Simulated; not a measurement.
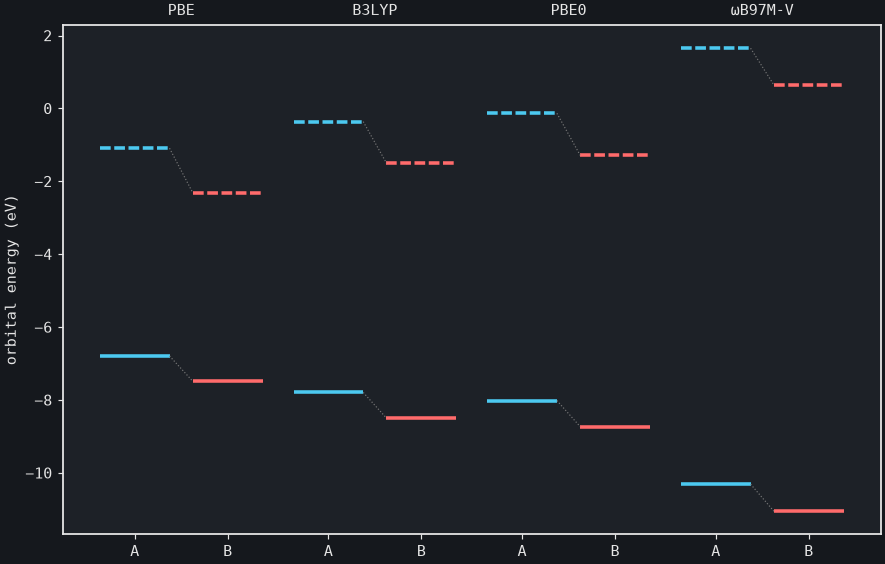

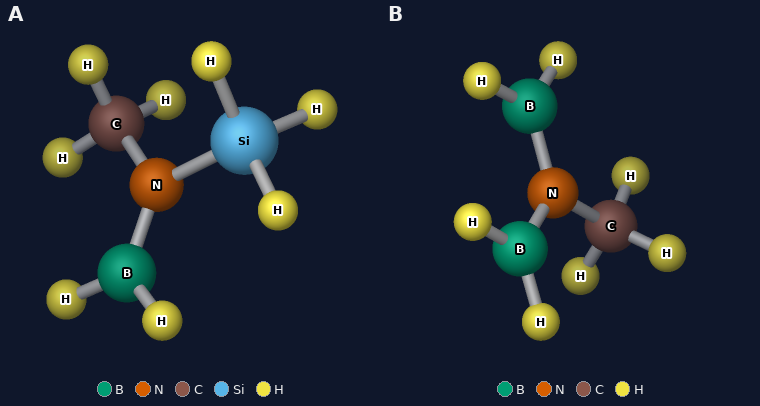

One change: A, CH₈BNSi (SMILES BN(C)[SiH3]), becomes B, CH₇B₂N (SMILES BN(B)C). SiH₃ on N is replaced by BH₂. HOMO (solid) and LUMO (dashed) computed in def2-TZVPP at PBE0-D4/def2-TZVP geometries, both minima by their frequencies, gas phase. Empty levels above zero depend strongly on the basis.

Question: What does the change do to HOMO and LUMO?

Answer: PBE: the HOMO falls by 0.69 eV, the LUMO falls by 1.22 eV, and the separation goes from 5.70 to 5.17 eV. B3LYP: the HOMO falls by 0.70 eV, the LUMO falls by 1.14 eV, and the separation goes from 7.43 to 7.00 eV. PBE0: the HOMO falls by 0.72 eV, the LUMO falls by 1.15 eV, and the separation goes from 7.88 to 7.45 eV. ωB97M-V: the HOMO falls by 0.74 eV, the LUMO falls by 1.01 eV, and the separation goes from 11.96 to 11.70 eV.

Question: Do the functionals agree on the effect?

Answer: They agree on the direction for both levels; the HOMO shift lies between −0.74 and −0.69 eV and the LUMO shift between −1.22 and −1.01 eV, while the separations themselves differ by up to 6.5 eV between functionals.
